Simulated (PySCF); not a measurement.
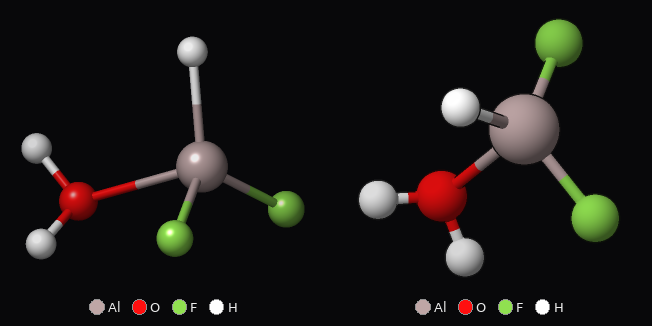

Figure made from data computed with PySCF.

The same structure drawn twice, from different directions.

Description:

Formula AlF2H3O. This geometry has C1 symmetry. Coordination, clear cases only: 1 O trigonal pyramidal.

Timing: the PBE0-D4/def2-TZVP run behind this (7 atoms in its input) needed 3.5 min on 4 threads of Arm Neoverse V1. The host was shared with other jobs.
